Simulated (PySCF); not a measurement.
## BiF: single-point calculation

- system: BiF, multiplicity 3
- method: UHF/crenbl, tda (PySCF 2.14.0)

Some settings of this run were made unusual or wrong on purpose.

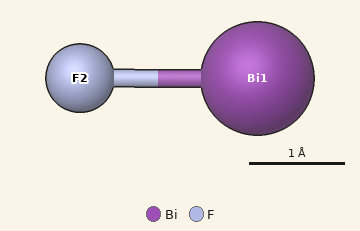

Fig. 1: The structure as given in the input (ball-and-stick view, seen on its broad side; atoms are numbered from 1 in the order of the input). Sticks mark near contacts.

The input:
```python
from pyscf import gto, scf, tdscf

mol = gto.M(
    atom='Bi 0 0 0; F 0 0 1.868',
    basis='crenbl',
    ecp={'Bi': 'crenbl', 'F': 'crenbl'},
    charge=0,
    spin=2,
    verbose=4,
)
mf = scf.UHF(mol)
field = 0.2  # electric field along z, atomic units
h = mf.get_hcore() + field*mol.intor('int1e_r')[2]
mf.get_hcore = lambda *args: h
e_nuc = mol.energy_nuc() - field*mol.atom_charges() @ mol.atom_coords()[:, 2]
mf.energy_nuc = lambda *args: e_nuc
mf.kernel()
td = tdscf.TDA(mf)
td.nstates = 3
td.kernel()
td.analyze(verbose=3)
mf.dip_moment()
print('orbital energies (hartree):', [e[max(0, n-3):n+3].round(4) for e, n in zip(mf.mo_energy, mol.nelec)])
```

Launch command:
```bash
python input.py
```

Output:
```
PySCF version 2.14.0

[INPUT] verbose = 4
[INPUT] num. atoms = 2
[INPUT] num. electrons = 22
[INPUT] charge = 0
[INPUT] spin (= nelec alpha-beta = 2S) = 2
[INPUT] symmetry False subgroup None
[INPUT] Mole.unit = angstrom
[INPUT] Symbol           X                Y                Z      unit          X                Y                Z       unit  Magmom
[INPUT]  1 Bi     0.000000000000   0.000000000000   0.000000000000 AA    0.000000000000   0.000000000000   0.000000000000 Bohr   0.0
[INPUT]  2 F      0.000000000000   0.000000000000   1.868000000000 AA    0.000000000000   0.000000000000   3.530008400688 Bohr   0.0

nuclear repulsion = 29.7449717058887
number of shells = 18
number of NR pGTOs = 48
number of NR cGTOs = 48
basis = crenbl
ecp = {'Bi': 'crenbl', 'F': 'crenbl'}

******** <class 'pyscf.scf.uhf.UHF'> ********
method = UHF
initial guess = minao
damping factor = 0
level_shift factor = 0
DIIS = <class 'pyscf.scf.diis.CDIIS'>
diis_start_cycle = 1
diis_space = 8
diis_damp = 0
SCF conv_tol = 1e-09
SCF conv_tol_grad = None
SCF max_cycles = 50
direct_scf = True
direct_scf_tol = 1e-13
number electrons alpha = 12  beta = 10
Set gradient conv threshold to 3.16228e-05
init E= -82.8562324772351

WARN: alpha nocc = 12  HOMO -0.40243314368814 >= LUMO -0.402433143688136

  beta  nocc = 10  HOMO = -0.714857224663461  LUMO = -0.471249008913106

WARN: HOMO -0.40243314368814 >= LUMO -0.471249008913106

cycle= 1 E= -89.380414940157  delta_E= -6.52  |g|= 2.85  |ddm|=  6.4
  alpha nocc = 12  HOMO = -0.219347106900062  LUMO = -0.168569372710215
  beta  nocc = 10  HOMO = -0.634651546043643  LUMO = -0.20292370673962
  HOMO = -0.2193471069  LUMO = -0.20292370674  gap/eV = 0.44690
cycle= 2 E= -88.0278234838416  delta_E= 1.35  |g|= 4.44  |ddm|= 7.21
  alpha nocc = 12  HOMO = -0.293821241413322  LUMO = -0.198456406737789
  beta  nocc = 10  HOMO = -0.572201505732307  LUMO = -0.256811434642954
  HOMO = -0.293821241413  LUMO = -0.256811434643  gap/eV = 1.00709
cycle= 3 E= -92.9702370744582  delta_E= -4.94  |g|=  2.1  |ddm|= 2.55
  alpha nocc = 12  HOMO = -0.424355265011058  LUMO = -0.208606865183464
  beta  nocc = 10  HOMO = -0.495354665974971  LUMO = -0.238734084802248
  HOMO = -0.424355265011  LUMO = -0.238734084802  gap/eV = 5.05101
cycle= 4 E= -94.4073410848053  delta_E= -1.44  |g|= 0.926  |ddm|= 1.28
  alpha nocc = 12  HOMO = -0.399465582527061  LUMO = -0.154984991253954
  beta  nocc = 10  HOMO = -0.377488402072582  LUMO = -0.235551849851912
  HOMO = -0.377488402073  LUMO = -0.235551849852  gap/eV = 3.86229
cycle= 5 E= -94.9178148377437  delta_E= -0.51  |g|= 0.166  |ddm|= 1.47
  alpha nocc = 12  HOMO = -0.428667687737867  LUMO = -0.115012799664545
  beta  nocc = 10  HOMO = -0.449355738605139  LUMO = -0.218695474180194
  HOMO = -0.428667687738  LUMO = -0.21869547418  gap/eV = 5.71363
cycle= 6 E= -94.9441346701245  delta_E= -0.0263  |g|= 0.195  |ddm|= 0.526
  alpha nocc = 12  HOMO = -0.436216720136443  LUMO = -0.0911366405296463
  beta  nocc = 10  HOMO = -0.446352862273783  LUMO = -0.219418315008139
  HOMO = -0.436216720136  LUMO = -0.219418315008  gap/eV = 5.89939
cycle= 7 E= -94.9698230812021  delta_E= -0.0257  |g|= 0.145  |ddm|= 0.346
  alpha nocc = 12  HOMO = -0.438756869270753  LUMO = -0.0124753558140893
  beta  nocc = 10  HOMO = -0.466621866367284  LUMO = -0.220054136948265
  HOMO = -0.438756869271  LUMO = -0.220054136948  gap/eV = 5.95120
cycle= 8 E= -95.0076241392669  delta_E= -0.0378  |g|= 0.0625  |ddm|= 0.79
  alpha nocc = 12  HOMO = -0.438116246266822  LUMO = -0.02278496110265
  beta  nocc = 10  HOMO = -0.448485014563264  LUMO = -0.220268528426637
  HOMO = -0.438116246267  LUMO = -0.220268528427  gap/eV = 5.92794
cycle= 9 E= -95.0088807387105  delta_E= -0.00126  |g|= 0.0493  |ddm|= 0.123
  alpha nocc = 12  HOMO = -0.436614128225968  LUMO = 0.00509803904598694
  beta  nocc = 10  HOMO = -0.455560906112304  LUMO = -0.220908554458298
  HOMO = -0.436614128226  LUMO = -0.220908554458  gap/eV = 5.86965
cycle= 10 E= -95.0157403109895  delta_E= -0.00686  |g|= 0.0335  |ddm|= 0.277
  alpha nocc = 12  HOMO = -0.436691600824856  LUMO = -0.00974993949840974
  beta  nocc = 10  HOMO = -0.448619078465313  LUMO = -0.21764391835463
  HOMO = -0.436691600825  LUMO = -0.217643918355  gap/eV = 5.96059
cycle= 11 E= -95.0184858050514  delta_E= -0.00275  |g|= 0.0437  |ddm|= 0.101
  alpha nocc = 12  HOMO = -0.436252033431903  LUMO = -0.00207125810973796
  beta  nocc = 10  HOMO = -0.449683432592663  LUMO = -0.219812708696412
  HOMO = -0.436252033432  LUMO = -0.219812708696  gap/eV = 5.88961
cycle= 12 E= -95.0138355793634  delta_E= 0.00465  |g|= 0.0322  |ddm|= 0.136
  alpha nocc = 12  HOMO = -0.434940884450411  LUMO = 0.0170395086829931
  beta  nocc = 10  HOMO = -0.454408241985748  LUMO = -0.219204872156437
  HOMO = -0.43494088445  LUMO = -0.219204872156  gap/eV = 5.87048
cycle= 13 E= -95.0129473528077  delta_E= 0.000888  |g|= 0.0292  |ddm|= 0.202
  alpha nocc = 12  HOMO = -0.434522561498547  LUMO = 0.0221943431143332
  beta  nocc = 10  HOMO = -0.457331590891436  LUMO = -0.218426195693895
  HOMO = -0.434522561499  LUMO = -0.218426195694  gap/eV = 5.88028
cycle= 14 E= -95.0117741340246  delta_E= 0.00117  |g|= 0.0189  |ddm|= 0.102
  alpha nocc = 12  HOMO = -0.435313105470126  LUMO = 0.0205405557605058
  beta  nocc = 10  HOMO = -0.458389865832222  LUMO = -0.218184557882875
  HOMO = -0.43531310547  LUMO = -0.218184557883  gap/eV = 5.90837
cycle= 15 E= -95.0117466779449  delta_E= 2.75e-05  |g|= 0.0162  |ddm|= 0.0523
  alpha nocc = 12  HOMO = -0.435387117673857  LUMO = 0.0190315298923478
  beta  nocc = 10  HOMO = -0.457743958824452  LUMO = -0.218551860514225
  HOMO = -0.435387117674  LUMO = -0.218551860514  gap/eV = 5.90039
cycle= 16 E= -95.0117985085949  delta_E= -5.18e-05  |g|= 0.0143  |ddm|= 0.0123
  alpha nocc = 12  HOMO = -0.435563009070392  LUMO = 0.0205762625089259
  beta  nocc = 10  HOMO = -0.4587855520382  LUMO = -0.219989800638535
  HOMO = -0.43556300907  LUMO = -0.219989800639  gap/eV = 5.86605
cycle= 17 E= -95.0120215352986  delta_E= -0.000223  |g|= 0.00372  |ddm|= 0.0384
  alpha nocc = 12  HOMO = -0.435574867085283  LUMO = 0.0196239073849176
  beta  nocc = 10  HOMO = -0.457905811800266  LUMO = -0.219956492252064
  HOMO = -0.435574867085  LUMO = -0.219956492252  gap/eV = 5.86727
cycle= 18 E= -95.0119776089588  delta_E= 4.39e-05  |g|= 0.00589  |ddm|= 0.013
  alpha nocc = 12  HOMO = -0.435725922178287  LUMO = 0.0193625102976449
  beta  nocc = 10  HOMO = -0.457746297302494  LUMO = -0.220164223527683
  HOMO = -0.435725922178  LUMO = -0.220164223528  gap/eV = 5.86573
cycle= 19 E= -95.0120084465033  delta_E= -3.08e-05  |g|= 0.00417  |ddm|= 0.0104
  alpha nocc = 12  HOMO = -0.435851573176224  LUMO = 0.0187509056366963
  beta  nocc = 10  HOMO = -0.457646830013692  LUMO = -0.220510924858118
  HOMO = -0.435851573176  LUMO = -0.220510924858  gap/eV = 5.85972
cycle= 20 E= -95.0120352691043  delta_E= -2.68e-05  |g|= 0.000661  |ddm|= 0.0126
  alpha nocc = 12  HOMO = -0.435925222479151  LUMO = 0.0184764212582449
  beta  nocc = 10  HOMO = -0.457650840660962  LUMO = -0.220601918694038
  HOMO = -0.435925222479  LUMO = -0.220601918694  gap/eV = 5.85925
cycle= 21 E= -95.0120363322779  delta_E= -1.06e-06  |g|= 0.000481  |ddm|= 0.00626
  alpha nocc = 12  HOMO = -0.435902016880765  LUMO = 0.0185159118768379
  beta  nocc = 10  HOMO = -0.457671451332087  LUMO = -0.220578316122981
  HOMO = -0.435902016881  LUMO = -0.220578316123  gap/eV = 5.85926
cycle= 22 E= -95.0120364558302  delta_E= -1.24e-07  |g|= 6.58e-05  |ddm|= 0.00148
  alpha nocc = 12  HOMO = -0.435889176604202  LUMO = 0.0185300530905119
  beta  nocc = 10  HOMO = -0.457668436102886  LUMO = -0.220574494795003
  HOMO = -0.435889176604  LUMO = -0.220574494795  gap/eV = 5.85901
cycle= 23 E= -95.0120364644253  delta_E= -8.6e-09  |g|= 3.07e-05  |ddm|= 0.00034
  alpha nocc = 12  HOMO = -0.435883585474333  LUMO = 0.0185320986913662
  beta  nocc = 10  HOMO = -0.457664952877513  LUMO = -0.220575838542712
  HOMO = -0.435883585474  LUMO = -0.220575838543  gap/eV = 5.85882
cycle= 24 E= -95.012036468062  delta_E= -3.64e-09  |g|= 7.77e-06  |ddm|= 0.000187
  alpha nocc = 12  HOMO = -0.435882180341607  LUMO = 0.0185325035364894
  beta  nocc = 10  HOMO = -0.457663382161378  LUMO = -0.220575230595583
  HOMO = -0.435882180342  LUMO = -0.220575230596  gap/eV = 5.85880
cycle= 25 E= -95.0120364681728  delta_E= -1.11e-10  |g|= 7.29e-06  |ddm|= 4.95e-05
  alpha nocc = 12  HOMO = -0.43588214853834  LUMO = 0.0185344427679692
  beta  nocc = 10  HOMO = -0.457663713729271  LUMO = -0.220575586433494
  HOMO = -0.435882148538  LUMO = -0.220575586433  gap/eV = 5.85879
```

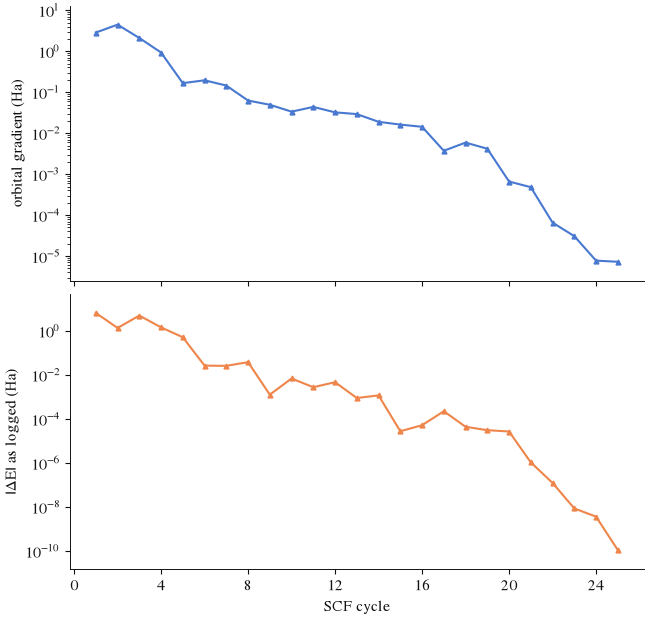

Fig. 2: Convergence of the self-consistent field: orbital gradient and size of the energy change against the SCF cycle. The residual falls almost steadily, with no more than small rises.

```
Extra cycle  E= -95.0120364682024  delta_E= -2.97e-11  |g|= 5.77e-06  |ddm|= 2.31e-05
converged SCF energy = -95.0120364682024  <S^2> = 2.066965  2S+1 = 3.044316

******** <class 'pyscf.tdscf.uhf.TDA'> for <class 'pyscf.scf.uhf.UHF'> ********
nstates = 3
deg_eia_thresh = 1.000e-03
wfnsym = None
conv_tol = 1e-05
eigh lindep = 1e-12
eigh level_shift = 0
eigh max_cycle = 100

Excitation energies (eV)
[0.13067156 0.56009378 0.84743835]

** Excitation energies and oscillator strengths **
Excited State   1:      0.13067 eV   9488.23 nm  f=0.0000
Excited State   2:      0.56009 eV   2213.63 nm  f=0.0004
Excited State   3:      0.84744 eV   1463.05 nm  f=0.0016
Dipole moment(X, Y, Z, Debye):  0.00000, -0.00000, 24.81865
orbital energies (hartree): [array([-0.5035, -0.4594, -0.4359, -0.242 ,  0.0262,  0.0411]), array([-0.5464, -0.5211, -0.4577, -0.2206, -0.1922,  0.0185])]
```

What the run reported:

| quantity | value |
| --- | --- |
| outcome | converged |
| SCF energy | −95.012036 hartree |
| ⟨S²⟩ | 2.067 |
| dipole moment | 24.82 D |
| hardware | 1 CPU thread, shared host |
| wall time | 2.2 s |

Some settings of this run were drawn to be unusual or wrong. It converged; results that depend on the unusual settings are not reference values.
